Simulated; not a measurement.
# Single-point calculation of Yb

The run: single-point calculation of Yb (1 atom in the cell). Method and program: DFT, PBE, plane waves, PAW, no spin polarisation.

Figures and captions count atoms from 1; the log counts them from 0 in places.

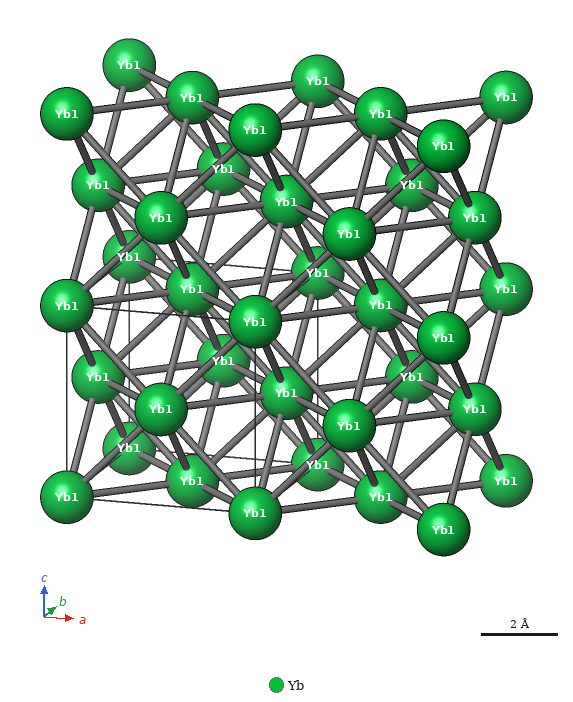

**Figure 1.** The structure (ball-and-stick view of the cell 4 times as large as that of the calculation, set on its symmetry axes, repeated 2 × 1 × 2, seen slightly off an axis; atoms are numbered from 1 in the order of the input). Near neighbours in the crystal (not all of them lie inside the picture): Yb has 12 Yb at 3.69 Å.

Input file:
```yaml
crystal:
  lattice:
    - [0.0, 2.6117895415, 2.6117895415]
    - [2.6117895415, 0.0, 2.6117895415]
    - [2.6117895415, 2.6117895415, 0.0]
  atoms:
    - { symbol: Yb, position: [0.0, 0.0, 0.0] }
basis:
  ecutwfc: 420
kpoints:
  mp_grid: { grid: [12, 12, 12] }
hamiltonian:
  xc: pbe
  pseudopotentials: { kind: paw, source: dft }
scf:
  occupations: { method: gaussian, width: 0.01 }
output:
  forces: true
  eigenvalues: true
  stress: true
accuracy: low
```

Machine: 2 threads of Arm Neoverse V1, 24 GiB of memory available, shared host.

Command:
```bash
dft run input.yaml --threads 2 --pin off --max-ram 5632MiB --backend cpu --events-out ev --progress --plain --runs-dir out
```

The program's output:
```
Warning: basis.ecutwfc = 420 eV is below the records' recommended 820 eV, and the density's cutoff is lower with it unless basis.ecutrho_ratio is high enough to keep the records' density cutoff: compare with a run at a higher cutoff
Engine: dft, aarch64-unknown-linux-gnu
Pseudopotentials: kind: paw
Pseudopotential: Yb, paw, valence charge 24, recommended cutoff 820 eV (normal), Yb.paw
Functional definition: PBE
  parameter kappa = 0.804
  parameter beta = 0.06672455060314922
  exchange = pbe_x(kappa = kappa, mu = beta*pi^2/3)
  correlation = pbe_c(beta = beta)
Crystal: 1 atoms, lattice volume = 35.632 Å³
Basis set: ecut = 420 eV, 725 PW (Γ), exchange–correlation on 72×72×72 points (8 copies of the dense FFT grid, shifted against one another)
Bands: 16, of which v1, the nominal top of the filled ones, is band 12 counted from 1 (11 counted from 0)
Symmetry: 48 space group operations
Space group: Fm-3m (ITA 225), of the structure as read, at distance tolerance 3.3e-5 Å
k-points: 72 of 1728
Non-local potential: Yb, projectors of the file, l = 0: 2, l = 1: 2, l = 2: 2, l = 3: 3
PAW form: soft (Blöchl's): semilocal exchange-correlation on the pseudo side does not see the compensation charge
PAW one-centre angular grid: Yb, 590 points (default); XC on 64 Gauss nodes
Initial density: superposition of atomic densities (chi_scale 0.1, normalization cell)
Initial wavefunctions: pseudopotential atomic-orbital guess
Functional: x = pbe(κ = 0.804, μ = 0.2195149727645171), c = pbe(β = 0.06672455060314922)
SCF iter   1: F=—  HF=-13808.182188 eV  |F-HF|=—  |Δ(HF+E_count)|=         —  Δρ=4.22e-2  dr2=5.06e-1  ethr=3.10e-3  ⟨swp⟩=5.5  Hψ=5956  notcnv=0
preconditioner: auto → none  [insulator: Δε(μ)=0.081 eV  Ē_g=10.226 eV  σ=0.010 eV  W_gap=1.00  n_scr=14 (ndim 8)  ℏωp=29.2 eV  f_vac=0.000  D(μ)=0.00/eV (n_scr^D=0)  ε∞_Penn≈9.1]
SCF iter   2: F=—  HF=-13808.121939 eV  |F-HF|=—  |Δ(HF+E_count)|=   6.02e-2  Δρ=7.95e-3  dr2=8.75e-3  ethr=2.11e-3  ⟨swp⟩=2.9  Hψ=2465  notcnv=0
SCF iter   3: F=—  HF=-13808.121626 eV  |F-HF|=—  |Δ(HF+E_count)|=   3.14e-4  Δρ=2.82e-3  dr2=1.69e-3  ethr=3.65e-5  ⟨swp⟩=2.8  Hψ=2454  notcnv=0
SCF iter   4: F=—  HF=-13808.122325 eV  |F-HF|=—  |Δ(HF+E_count)|=   7.00e-4  Δρ=1.57e-3  dr2=5.04e-4  ethr=7.04e-6  ⟨swp⟩=2.1  Hψ=1979  notcnv=0
SCF iter   5: F=—  HF=-13808.122307 eV  |F-HF|=—  |Δ(HF+E_count)|=   1.87e-5  Δρ=5.57e-4  dr2=8.83e-5  ethr=2.10e-6  ⟨swp⟩=2.0  Hψ=1720  notcnv=0
SCF iter   6: F=—  HF=-13808.122297 eV  |F-HF|=—  |Δ(HF+E_count)|=   9.33e-6  Δρ=3.56e-5  dr2=2.47e-7  ethr=3.68e-7  ⟨swp⟩=1.0  Hψ=1159  notcnv=0
SCF iter   7: F=—  HF=-13808.122298 eV  |F-HF|=—  |Δ(HF+E_count)|=   3.09e-7  Δρ=8.28e-5  dr2=1.89e-6  ethr=4.17e-10  ⟨swp⟩=7.0  Hψ=5647  notcnv=0
SCF iter   8: F=-13808.122297 eV  HF=-13808.122297 eV  |F-HF|=6.56e-8  |Δ(HF+E_count)|=   1.88e-7  Δρ=1.40e-5  dr2=4.81e-8  ethr=4.17e-10  ⟨swp⟩=3.0  Hψ=4347  notcnv=0
SCF 1 converged in 8 iterations: F = -13808.122297 eV  dr2 = 4.81e-8
  greatest PAW one-centre occupation: 0.971 electrons in one spin orbital (limit 2), on the Yb atom at site 0 (counted from 0), in its partial waves of l = 0
SCF converged after 8 iterations
Free energy (F): -13808.122297 eV
Harris-Foulkes:  -13808.122297 eV  (|F-HF|=6.56e-8)
Internal energy: -13808.122296 eV  (E = F + TS)
E sigma→0 (E₀):  -13808.122297 eV
Entropy (-TS):   -0.000002 eV (-0.002 meV/atom)
Fermi energy:    10.577220 eV
--- Per-component energies (eV) ---
  E_band       = -2.016725
  E_kinetic    = 485.502355
  E_local      = -7094.640734  (includes V_loc(G=0)·N_el)
  E_nonlocal   = 1254.145321
  E_hartree    = 2867.189674
  E_xc         = -443.620952
  E_vxc        = -250.003593  (∫ρ·V_xc dr)
  E_paw        = -7236.691740  (= ΣΔE_a)
  E_vpaw       = -131.424903  (= ΣTr[D̂ρ^β])
  E_aug_tail   = 0.002205  (compensation charges beyond the density's cutoff)
  E_ewald      = -3640.008425
  E_smearing   = -0.000002  (= −TS)
  E_closure    = 0.000000  (closes the sum)
  Σ components = -13808.122297   (vs F -13808.122297, Δ=0.00e0)
--- Forces (eV/Å), atoms counted from 1 ---
  atom   1  Yb     0.00000000     0.00000000     0.00000000
  max |Σ_I F_I| component: 5.09e-31 eV/Å
--- Stress (GPa, compression-positive) ---
        0.337159       0.000000       0.000000
        0.000000       0.337159       0.000000
        0.000000       0.000000       0.337159
  P = ⅓ Tr σ = 0.3372 GPa (3.372 kbar)
--- Band table (eV; the first three rows and the last of 72) ---
  k-point 0: bands = ["-40.9629", "-13.1586", "-13.1586", "-13.1586", "5.3550", "10.0393", "10.1407", "10.1407", "10.1407", "10.2286", "10.2286", "10.2286", "13.4702", "13.4702", "13.4702", "15.6365"]
  k-point 1: bands = ["-40.9617", "-13.1835", "-13.1619", "-13.1619", "5.5182", "10.0520", "10.1440", "10.1513", "10.1513", "10.2387", "10.2437", "10.2437", "13.2475", "13.5537", "13.5537", "15.5330"]
  k-point 2: bands = ["-40.9586", "-13.2506", "-13.1708", "-13.1708", "5.9887", "10.0643", "10.1373", "10.1612", "10.1612", "10.2128", "10.2128", "10.2388", "12.7226", "13.7150", "13.7150", "15.3901"]
  k-point 71: bands = ["-40.9397", "-13.3918", "-13.3918", "-13.2919", "10.0808", "10.1022", "10.1402", "10.1402", "10.1658", "10.1658", "10.2001", "10.5592", "11.3713", "11.3713", "13.4366", "17.7067"]
```

Key numbers:

- outcome: converged
- space group (tolerance 0.01 Å): Fm-3m (225)
- electrons treated: 24
- free energy: −13808.1223 eV
- Fermi energy: 10.577 eV
- gap on the k-point mesh: 0.04 eV
- pressure: 0.34 GPa
- largest force (length of the vector): under 0.001 eV/Å
- wall time: 1.6 s (CPU time 3 s)
- peak memory: 0.33 GiB

Notes:

Settings chosen away from the usual ones: accuracy set to low; hamiltonian.pseudopotentials set to {"kind": "paw", "source": "dft"}. These settings are looser than, or depart from, a standard set-up, so the numbers are not reference values for this system. Warnings of the run: the cutoff is below the recommended one. The input asks for low accuracy.
